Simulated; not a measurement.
**Ligand exchange: C4H11N + C2H7InO → C4H10O + C2H8InN**

Species: C4H11N (butylamine) `CCCCN`, singlet; C2H7InO `C[CH2][InH][OH]`, singlet; C4H10O (1-butanol) `CCCCO`, singlet; C2H8InN `C[CH2][InH][NH2]`, singlet. The partners trade NH2 for OH: C–NH2 and In–OH bonds give way to C–OH and In–NH2.

Shapes, held fixed at every level: PBE0-D4/def2-TZVP. Flexible molecules stand in one conformer, not always the lowest. Programs: an electronic-structure code. Electronic energies: no zero-point or thermal term.

| level | kind | ΔE (kJ/mol) | less CCSD(T)/def2-TZVPP |
| --- | --- | --- | --- |
| HF/def2-TZVPP | Hartree–Fock | +22.8 | -4.9 |
| PBE-D4/def2-TZVPP | GGA | +30.6 | +2.9 |
| r2SCAN-D4/def2-TZVPP | meta-GGA | +29.4 | +1.7 |
| B3LYP-D4/def2-TZVPP | global hybrid | +29.5 | +1.8 |
| B2PLYP/def2-TZVPP | double hybrid | +29.0 | +1.3 |
| MP2/def2-TZVPP | perturbation theory | +30.2 | +2.5 |
| CCSD(T)/def2-TZVPP | coupled cluster or CI | +27.7 | 0.0 |

The highest level, CCSD(T)/def2-TZVPP, gives ΔE = +27.7 kJ/mol; the levels span +22.8 to +30.6. The column of differences is taken from that level and isn't an error. No measured value is set beside it here. For atoms past krypton def2 sets carry core potentials with scalar relativity. Outer-core shells of In are correlated in most correlated rows, in sets that cover them unevenly.

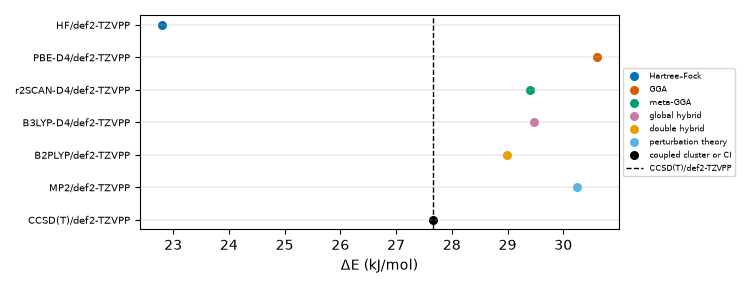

The values of the table, level by level.

Time and hardware: 23 timed runs behind this (inputs of 11 to 16 atoms) took 1.4 s to 16 min of wall time each (median 4 s), on 4 threads of various Arm Neoverse and Intel Xeon processors. Among them: PBE-D4/def2-TZVPP single point (4 runs), 1.4 to 3.2 s each; CCSD(T)/def2-TZVPP single point (4 runs), 81 s to 16 min each. Each time covers all that its run computed. The hosts were shared, and the program was a development build.
